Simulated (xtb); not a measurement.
# Polarizability calculation of C2H7OSi

- system: C2H7OSi, multiplicity 2, SMILES CC[SiH]O
- method: PTB (xtb 6.7.1 later snapshot)

The geometry comes from this level: PBE0-D4/def2-TZVP.

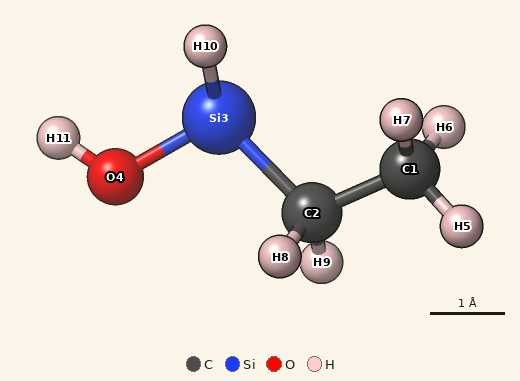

Figure 1. The input geometry (ball-and-stick view, seen at a tilt; atoms are numbered from 1 in the order of the input).

**Summary**

```json
{"quantity": "outcome", "value": "converged"}
{"quantity": "electrons treated", "value": "25"}
{"quantity": "dipole moment", "value": "0.79 D"}
{"quantity": "hardware", "value": "1 thread of Arm Neoverse V2, 24 GiB of memory available, shared host"}
{"quantity": "peak memory", "value": "0.073 GiB"}
```

**Remarks**

Further notes kept with the run: no spin polarisation: high-spin states lie too high.

**Input (start.xyz)**
```
11
C2H7OSi
C     -0.50130     1.51230    -0.33670
C     -0.35000     0.00970    -0.54940
Si     0.33270    -0.88300     0.94880
O      0.55950    -2.46110     0.49690
H     -0.87060     2.00710    -1.23800
H     -1.20370     1.73420     0.47070
H      0.45260     1.97840    -0.07570
H      0.33340    -0.19960    -1.38170
H     -1.30830    -0.44460    -0.81900
H      1.63800    -0.26920     1.37330
H      0.98290    -3.04100     1.13150
```

Launched with:
```bash
xtb start.xyz --uhf 1 --ptb --alpha --parallel 1 > run.log
```

**Output**
```
* xtb version 6.7.1
   ID    Z sym.   atoms
    1    6 C      1, 2
    2   14 Si     3
    3    8 O      4
    4    1 H      5-11

           -------------------------------------------------
          |                Calculation Setup                |
           -------------------------------------------------

          program call               : xtb start.xyz --uhf 1 --ptb --alpha --parallel 1
          coordinate file            : start.xyz
          omp threads                :                     1

           -------------------------------------------------
          |                      P T B                      |
           -------------------------------------------------

                              @@@ @

          ...................................................
          :                      SETUP                      :
          :.................................................:
          :  # atomic orbitals                  87          :
          :  # shells                           41          :
          :  # electrons                        25          :
          :  # open shells                       1          :
          :  max. iterations                     2          :
          :  Hamiltonian                       PTB          :
          :  PC potential                    false          :
          :  electronic temp.          300.0000000     K    :
          :  -> integral cutoff          0.2500000E+02      :
          :  verbosity level                     2          :
          ...................................................

          --- Calculation progress: ---
              1st iteration...
              2nd iteration...
          --- Two-step SCF done. ---

           -------------------------------------------------
          |                Property Printout                |
           -------------------------------------------------

    * Orbital Energies and Occupations

         #    Occupation            Energy/Eh            Energy/eV
      -------------------------------------------------------------
         1        2.0000           -1.1320784             -30.8054
         2        2.0000           -0.9223283             -25.0978
         3        2.0000           -0.7568957             -20.5962
         4        2.0000           -0.6779278             -18.4474
         5        2.0000           -0.5782513             -15.7350
         6        2.0000           -0.5526937             -15.0396
         7        2.0000           -0.5334739             -14.5166
         8        2.0000           -0.5010021             -13.6330
         9        2.0000           -0.4862614             -13.2318
        10        2.0000           -0.4673568             -12.7174
        11        2.0000           -0.4487490             -12.2111
        12        2.0000           -0.3970288             -10.8037
        13        1.0000           -0.1060480              -2.8857 (HOMO)
        14                          0.1260949               3.4312 (LUMO)
        15                          0.1888444               5.1387
        16                          0.2560669               6.9679
        17                          0.2760568               7.5119
        18                          0.2804039               7.6302
        19                          0.2871144               7.8128
        20                          0.2952799               8.0350
        21                          0.3200410               8.7088
        22                          0.3620855               9.8528
        23                          0.3824987              10.4083
        24                          0.4528838              12.3236
       ...                                ...                  ...
        87                        221.5209587            6027.8921
      -------------------------------------------------------------
                  HL-Gap            0.2321429 Eh            6.3169 eV
             Fermi-level            0.0000000 Eh            0.0000 eV

    * Atomic partial charges (q)     Shell populations (p)
    ------------------------------------------------------------------------------------
      #  sym   q                     1          2          3          4          5
    ------------------------------------------------------------------------------------
      1  C    -0.16889               0.53832    0.26852    2.20828    0.89893    0.25485
      2  C    -0.26181               0.55727    0.28330    2.20162    0.97949    0.24014
      3  Si    0.65261               0.72056    0.22755    1.58781    0.40798    0.40348
      4  O    -0.33284               1.09353    0.38297    3.47249    1.34710    0.03675
      5  H     0.05008               0.67375    0.13518    0.14100
      6  H     0.03847               0.67730    0.14247    0.14176
      7  H     0.04060               0.67661    0.14202    0.14077
      8  H     0.02297               0.67114    0.14203    0.16386
      9  H     0.02182               0.67483    0.14723    0.15612
     10  H    -0.08848               0.74980    0.25207    0.08660
     11  H     0.02547               0.55875    0.09880    0.31698
    ------------------------------------------------------------------------------------
      total:   0.00000

Wiberg/Mayer (AO) data.
largest (>0.10) Wiberg bond orders for each atom

 ---------------------------------------------------------------------------
     #   Z sym  total        # sym  WBO       # sym  WBO       # sym  WBO
 ---------------------------------------------------------------------------
     1   6      4.022 --     2      1.014     6      1.004     7      1.003
                             5      0.984
     2   6      3.964 --     1      1.014     9      1.007     8      0.998
                             3      0.912
     3  14      2.719 --     4      0.960     2      0.912    10      0.855
     4   8      2.090 --    11      1.082     3      0.960
     5   1      1.006 --     1      0.984
     6   1      1.035 --     1      1.004
     7   1      1.038 --     1      1.003
     8   1      1.055 --     2      0.998
     9   1      1.061 --     2      1.007
    10   1      0.974 --     3      0.855
    11   1      1.123 --     4      1.082
 ---------------------------------------------------------------------------

Topologies differ in total number of bonds
Writing topology from bond orders to xtbtopo.mol

 --------------------------------------
    Molecular dipole moment (a.u.)
    X        Y        Z
 --------------------------------------
    0.2313   0.0557   0.1994
 --------------------------------------
    Total dipole moment (a.u. / Debye):
    0.3105   0.7891

 --------------------------------------
    Molecular quadrupole tensor: (a.u.)
         X         Y         Z
    X   -0.2059
    Y   -3.5413    0.0347
    Z    3.0349   -8.3258    0.1712

 --------------------------------------
    Numerical polarizability tensor: (a.u.)
         X         Y         Z
    X   48.3493   -2.0551    8.9866
    Y   -2.0551   57.9707   -3.5989
    Z    8.9866   -3.5989   49.4376
 --------------------------------------
    Total isotropic dipole polarizability (a.u. / Å³):
   51.9192   7.6936

------------------------------------------------------------------------
------------------------------------------------------------------------
 total:
 *  cpu-time:     0 d,  0 h,  0 min,  0.028 sec
 * ratio c/w:     1.000 speedup
 SCF:
 *  cpu-time:     0 d,  0 h,  0 min,  0.027 sec
 * ratio c/w:     1.000 speedup
```

**Standard error**
```
normal termination of xtb
```
